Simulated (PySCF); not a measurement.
# Excited-state calculation, with input and output: C$_{6}$H$_{4}$F$_{2}$

The run: excited-state calculation of C$_{6}$H$_{4}$F$_{2}$ (1,3-difluorobenzene). Method and program: TDDFT CAM-B3LYP/def2-SVPD, vertical, gas phase, core orbitals frozen in the response (PySCF 2.14.0).

The geometry comes from this level: PBE0-D3(BJ)/def2-SVP.

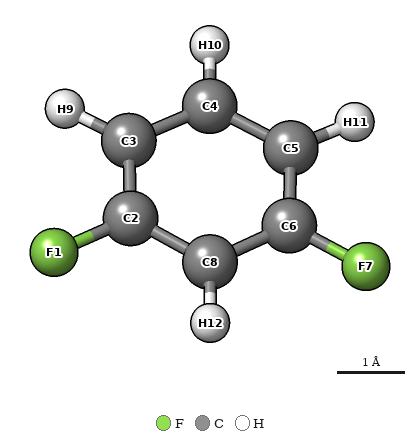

*The structure (ball-and-stick view, seen at a tilt; atoms are numbered from 1 in the order of the input).*

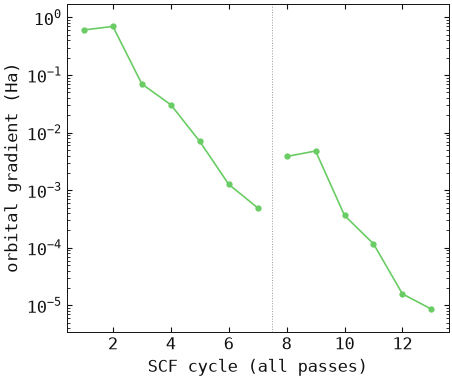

*Convergence of the self-consistent field: orbital gradient against the SCF cycle. The dotted line marks the change from a coarse to the final integration grid.*

The first 7 cycles use a coarse grid, the final grid takes over at cycle 8, and the field converges after 13 cycles in all.

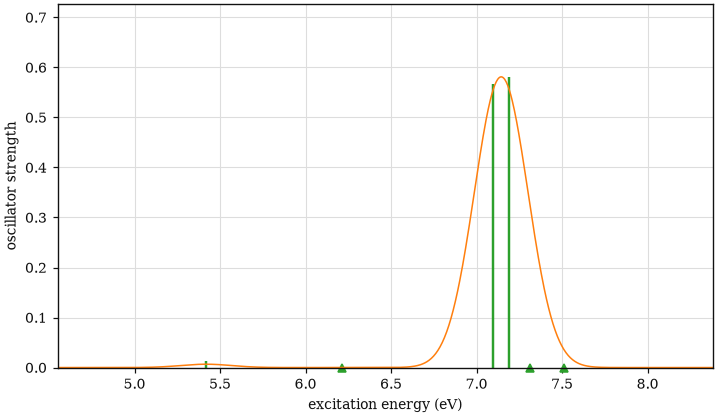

*Computed excitations as sticks (degenerate states added up, dark ones marked on the axis), with a Gaussian envelope of 0.35 eV full width at half maximum, scaled to the tallest.*

Of the 6 states the lowest lies at 5.42 eV (f = 0.013); the strongest line is at 7.19 eV, or 172 nm (f = 0.581).

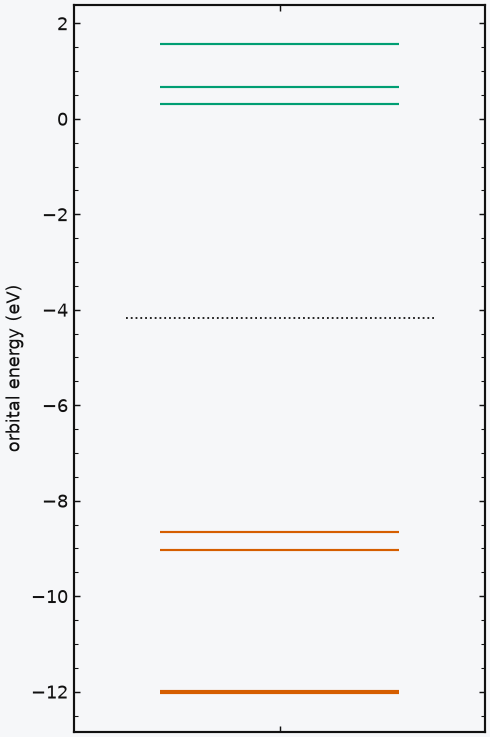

*Orbital energies near the frontier; the dotted line parts filled from empty levels, and levels within 0.02 eV of each other stand side by side.*

Highest filled −8.65 eV, lowest empty 0.32 eV, 8.97 eV apart.

These pictures come from the run below.

Input file:
```
{"job": {"kind": "uv", "xc": "CAM-B3LYP", "basis": "def2-SVPD", "nstates": 6, "ntriplets": 0}, "charge": 0, "multiplicity": 1}
F     -1.999460    -1.801801     0.004287
C     -1.020666    -0.902289     0.000641
C     -1.340333     0.450890    -0.010416
C     -0.300649     1.378866    -0.016251
C      1.030984     0.967626    -0.010586
C      1.303270    -0.395929     0.001845
F      2.567318    -0.807605     0.009289
C      0.294255    -1.351149     0.007393
H     -2.387795     0.754803    -0.014304
H     -0.533328     2.445867    -0.025588
H      1.856715     1.680166    -0.015720
H      0.526594    -2.416150     0.016701
```

The first line tells a small driver script what to run in PySCF; the rest is the geometry in Å.

Launched with:
```bash
OMP_NUM_THREADS=1 python <driver script> task.json out
```

Log:
```
coarse grid: 11168 points
cycle   1  E = -430.1099522582  dE =  1.586e+00  |g| = 6.070e-01  |ddm| = 8.568e+00
cycle   2  E = -430.1017681718  dE =  8.184e-03  |g| = 6.982e-01  |ddm| = 1.809e+00
cycle   3  E = -430.1818569244  dE = -8.009e-02  |g| = 6.991e-02  |ddm| = 1.197e+00
cycle   4  E = -430.1826530905  dE = -7.962e-04  |g| = 3.047e-02  |ddm| = 2.135e-01
cycle   5  E = -430.1828613482  dE = -2.083e-04  |g| = 7.032e-03  |ddm| = 9.796e-02
cycle   6  E = -430.1828719200  dE = -1.057e-05  |g| = 1.264e-03  |ddm| = 3.421e-02
cycle   7  E = -430.1828723706  dE = -4.506e-07  |g| = 4.944e-04  |ddm| = 6.519e-03
final grid: 111944 points
cycle   8  E = -430.2530331418  dE = -3.013e-05  |g| = 3.850e-03  |ddm| = 1.502e-01
cycle   9  E = -430.2530321740  dE =  9.678e-07  |g| = 4.793e-03  |ddm| = 2.192e-02
cycle  10  E = -430.2530362070  dE = -4.033e-06  |g| = 3.639e-04  |ddm| = 9.543e-03
cycle  11  E = -430.2530362309  dE = -2.390e-08  |g| = 1.171e-04  |ddm| = 1.368e-03
cycle  12  E = -430.2530362343  dE = -3.417e-09  |g| = 1.582e-05  |ddm| = 7.044e-04
cycle  13  E = -430.2530362343  dE = -5.002e-11  |g| = 8.602e-06  |ddm| = 7.297e-05
converged SCF energy = -430.2530362343

Static polarisability (au): isotropic 67.649, principal 41.518 79.541 81.889

Singlet excitations
state   eV       nm        f      main configurations
  1   5.4182    228.8   0.01263   H->L 0.68, H-1->L+1 0.32
  2   6.2117    199.6   0.00015   H->L+1 0.51, H-1->L 0.48
  3   7.0976    174.7   0.56735   H-1->L 0.50, H->L+1 0.47
  4   7.1889    172.5   0.58114   H-1->L+1 0.66, H->L 0.31
  5   7.3119    169.6   0.00001   H->L+2 0.89
  6   7.5119    165.1   0.00001   H->L+3 0.76, H->L+5 0.09
```

Summary:

| quantity | value |
| --- | --- |
| outcome | converged |
| total energy | −430.253036 hartree |
| HOMO | −8.65 eV |
| LUMO | 0.32 eV |
| dipole moment | 1.54 D |
| mean polarisability | 67.65 a.u. |
| lowest excitation | 5.42 eV |
| hardware | 1 CPU thread, shared host |
| wall time | 26 s |
| peak memory | 0.98 GiB |

Hardware: one thread of Arm Neoverse V1. The machine was shared with other jobs.
